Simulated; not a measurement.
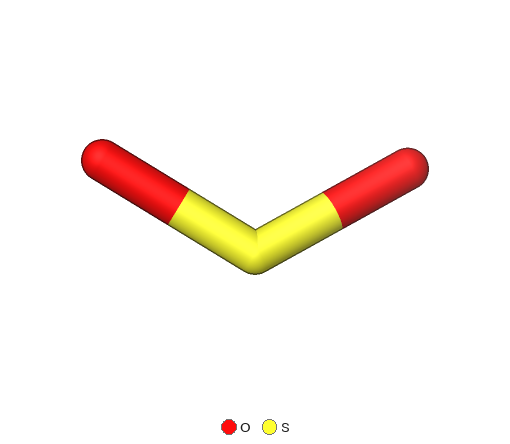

Figure made from data computed with an electronic-structure code.

> Which formula does it have?

SO₂, 3 atoms: 1 sulfur and 2 oxygen.

> How many bonds of each kind are drawn?

2 O–S. Sticks follow a distance rule.

> Which point group does it belong to?

C2v.

The PBE0-D4/def2-TZVP relaxation behind this (3 atoms in its input) needed 2.8 s (wall time) on 4 threads of Arm Neoverse V1. The host was shared, and the program was a development build.
